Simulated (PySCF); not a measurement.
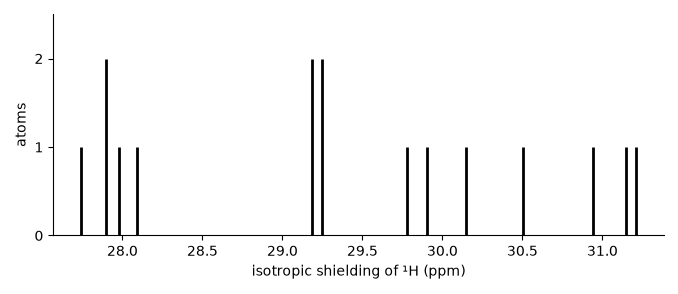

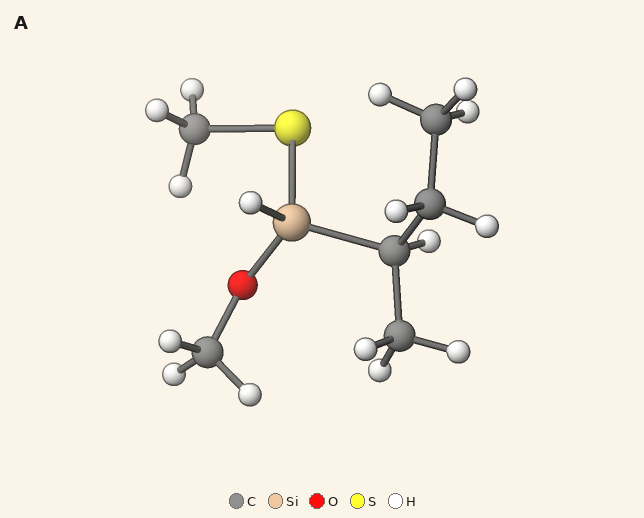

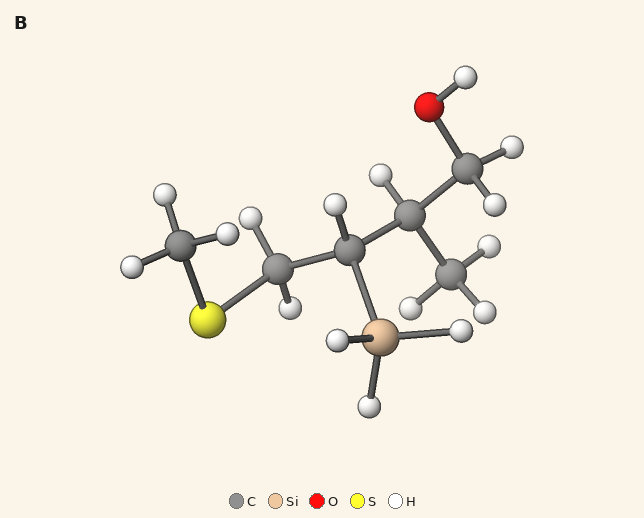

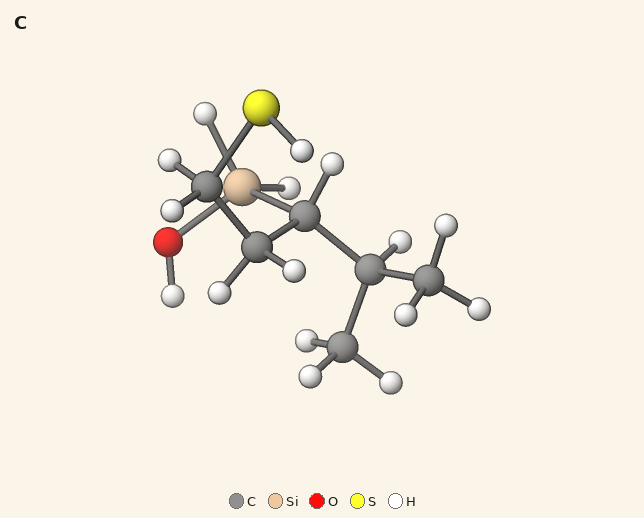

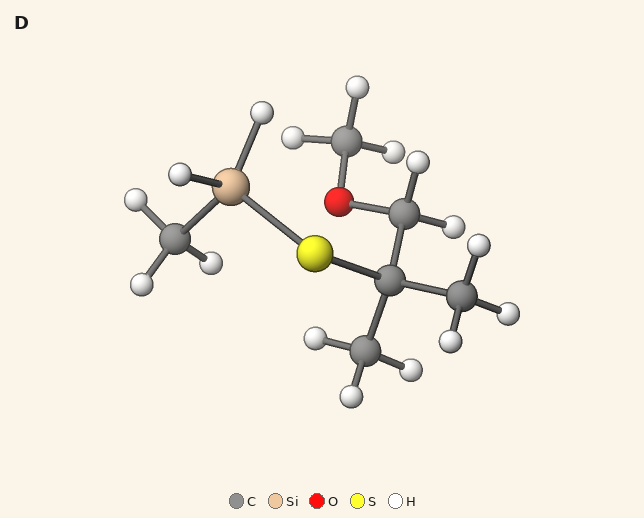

The sticks are computed shieldings of one of the molecules, for one fixed geometry (GFN2-xTB) with near-equal lines merged to their mean. Low shielding means a high chemical shift. Method: GIAO PBE0/pcSseg-1 NMR shielding, non-relativistic, gas phase (PySCF 2.14.0).

Question: Match the spectrum to a structure.

Answer: B, `CSC[C@@H]([SiH3])[C@H](C)CO`. Its 16 H atoms give lines at 27.74, 27.90 (2 atoms), 27.98, 28.09, 29.18 (2 atoms), 29.25 (2 atoms), 29.78, 29.90, 30.15, 30.50, 30.94, 31.15, 31.21 ppm.

The geometry is semi-empirical. Around Si such bond lengths and angles can be off by a tenth of an ångström or more and by several degrees, and values that hang on the shape move with them.

Cost: 4 timed runs behind this (PBE0/pcSseg-1 NMR shielding; inputs of 25 atoms) took 63 to 80 s of wall time each, on one thread of Arm Neoverse V1. The hosts were shared with other jobs.
